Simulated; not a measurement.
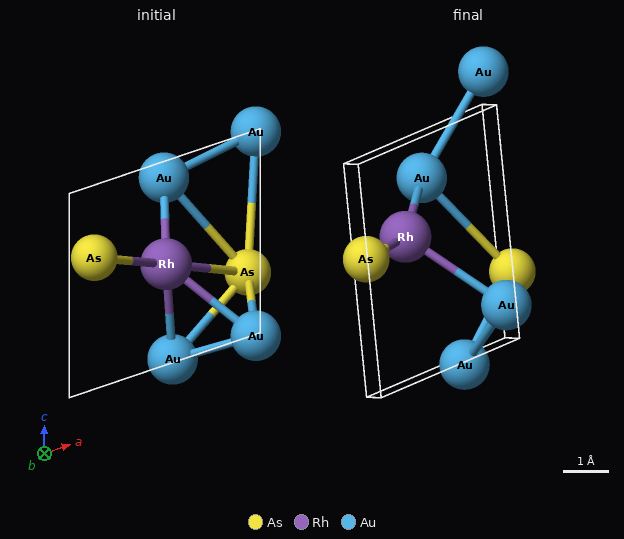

The structure of crystalline As2RhAu3 (built on the Mg2SiNi3-166 type type) before (left) and after (right) a relaxation, at one scale.

Style: ball-and-stick. Shown: the cell of the calculation, reduced to other axes, along the b axis. Lengths and directions refer to the drawn axes.

Case: shaken.

Computed with DFT, PBEsol, plane waves, PAW. (plane-wave cutoff 420 eV; k-point mesh 4 × 4 × 4; occupations fermi dirac; smearing width 0.05 eV; no spin polarisation; cell and atoms relaxed; force threshold 0.01 eV/Å; at most 120 steps)

Question: Describe what moved and what it gained.

Answer: Over 33 accepted moves (38 points after the start) the energy falls by 665 meV per atom. Largest force component: 5.3 eV/Å at the start, 0.0076 eV/Å at the end. Pressure: 13.09 GPa at the start and −0.02 GPa at the end. The line search rejected the trial steps at points 7, 19, 26 of the run, counted from 0. At 2 points the geometry stayed and the basis and grid were re-selected for the new cell (energy shift of 12.4 meV per atom at most each time). An Au atom moves most relative to the cell: 1.02 Å along [0 −1 1]. By element the largest moves are Au 1.02 Å, Rh 0.89 Å, As 0.76 Å. Cell: a 5.273 → 4.399 Å (−16.6 %), b 5.282 → 6.166 Å (+16.7 %), c 5.295 → 6.109 Å (+15.4 %), α 61.1° → 60.3°, β 61.1° → 59.1°, γ 60.4° → 53.8°. Volume +3.8 %. Among the contacts that change: As–Au 2.931 → 4.892 Å, Au–Rh 4.611 → 2.792 Å, Au–Au 4.257 → 2.713 Å, As–Au 3.203 → 4.639 Å. New near contacts form, among them: Au–Au (4.26 → 2.71 Å), Au–Rh (4.61 → 2.79 Å). Near contacts open, among them: Au–Rh (2.51 → 3.80 Å). Bond angles that change, for instance: As–Rh–Au 67.4° → 128.8°, As–Rh–As 173.1° → 120.3°, As–Rh–Au 119.8° → 171.8°. The space group stays P1 (No. 1).

Timing: the PBEsol relaxation behind this (6 atoms in its input) took 4.3 min (wall time) on 2 threads of Intel Xeon Platinum 8488C (Sapphire Rapids), with a peak memory of 0.61 GiB. The command was `dft run input.yaml --threads 2 --pin off --max-ram 2211MiB --backend cpu --events-out ev --progress --plain --runs-dir out`. The host was shared, and the program was a development build.
